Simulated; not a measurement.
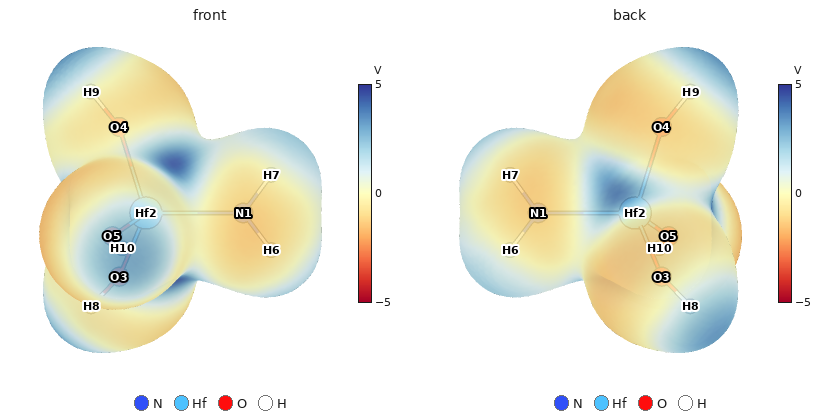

Figure 1: H5HfNO3. The molecular electrostatic potential painted on the density surface at 0.004 e/bohr³, seen from the front and from behind; red is negative and blue positive.

Geometry: PBE0-D4/def2-TZVP; core potentials replace the inner electrons of Hf.

Method: RKS PBE0-D4/def2-TZVPP.

The calculation's input:

```
crystal:
  periodic: [false, false, false]
  atoms:
    - {symbol: N, position_ang: [-1.399103, 0.255370, -1.063692]}
    - {symbol: Hf, position_ang: [0.174257, -0.077865, 0.193794]}
    - {symbol: O, position_ang: [0.598080, -1.963297, 0.075819]}
    - {symbol: O, position_ang: [-0.370216, 0.530667, 1.949403]}
    - {symbol: O, position_ang: [1.736716, 0.941492, -0.355270]}
    - {symbol: H, position_ang: [-1.629703, -0.299495, -1.875154]}
    - {symbol: H, position_ang: [-2.116031, 0.954450, -0.934105]}
    - {symbol: H, position_ang: [1.144146, -2.737881, 0.155995]}
    - {symbol: H, position_ang: [-0.240083, 0.841762, 2.838720]}
    - {symbol: H, position_ang: [2.101947, 1.554785, -0.985511]}
basis:
  gaussian: {orbitals: def2-TZVPP}
hamiltonian: {xc: pbe0, dispersion: d4}
output: {orbitals: {seedname: orbitals}}
```

Launched as:

```sh
dft run in.yaml --threads 4 --pin off --events-out ev --progress --plain --max-ram 10444MiB
```

Question: Where is the surface potential most negative and most positive?

Answer: The most negative region (about −1.5 V) lies over O5, the most positive (about +4.2 V) over Hf2. O5 is a likely acceptor of a hydrogen bond.

Timing: the PBE0-D4/def2-TZVPP single point behind this (10 atoms in its input) took 2.5 s of wall time on 4 threads of Arm Neoverse V2. The host was shared with other jobs. The program was a development build.
